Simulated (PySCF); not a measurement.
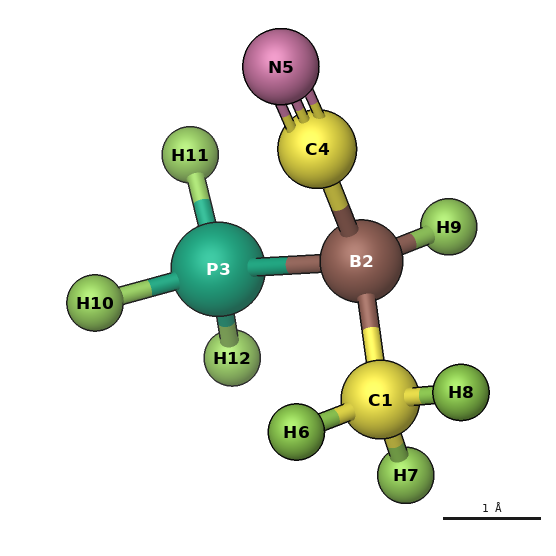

The computed structure is the end point of a PBE0-D3(BJ)/def2-SVP optimisation. No frequency run is at hand to confirm it as a minimum.

Which atoms are bonded, and how long are the bonds?

```tsv
bond	length (Å)	order
C1–B2	1.611	single
C1–H6	1.102	single
C1–H7	1.102	single
C1–H8	1.102	single
B2–P3	1.972	single
B2–C4	1.576	single
B2–H9	1.224	single
P3–H10	1.416	single
P3–H11	1.414	single
P3–H12	1.415	single
C4–N5	1.161	triple
```

Timing: the PBE0-D3(BJ)/def2-SVP geometry optimisation behind this (12 atoms in its input) needed 27 s of wall time on one thread (processor not recorded).
